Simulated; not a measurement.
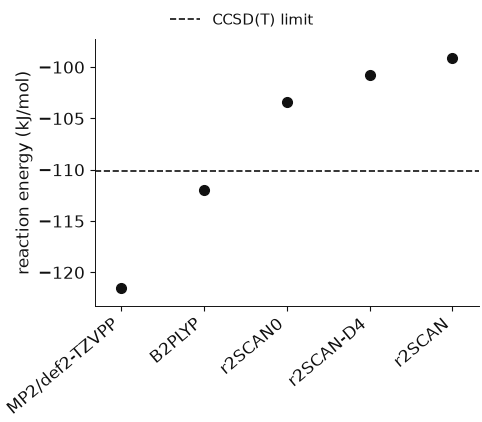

Electronic reaction energy of BSiH₄F (FB[SiH3]) + CH₆OSSi (OCS[SiH3]) → CH₈OSSi₂ ([SiH3]OCS[SiH3]) + BH₂F (BF) (SMILES in brackets) at several levels (functionals in def2-TZVPP unless a basis is named), isolated molecules at PBE0-D4 triple-zeta geometries, minima by their frequencies, no zero-point or thermal terms. The line is frozen-core CCSD(T) at the basis limit (MP2 extrapolated from triple and quadruple zeta, plus CCSD(T) less MP2 in a smaller set). B2PLYP holds a correlation term that converges slowly with the basis, so part of the distance to the limit is basis error. No dispersion term is added to B2PLYP, r2SCAN0 and r2SCAN. The distance of MP2/def2-TZVPP to the limit includes basis error.

What range do the values span, the line included?

Answer. From −121.5 kJ/mol (MP2/def2-TZVPP) to −99.1 kJ/mol (r2SCAN).

What do zero-point energy and temperature add?

Answer. Zero-point change −3.1 kJ/mol; at 298.15 K and 1 bar the CCSD(T) limit plus thermal terms gives an enthalpy of reaction of −113.0 and a free energy of −109.2 kJ/mol (harmonic PBE0-D4 modes, ideal gas).

Known limits of this run: one conformer of each flexible molecule.
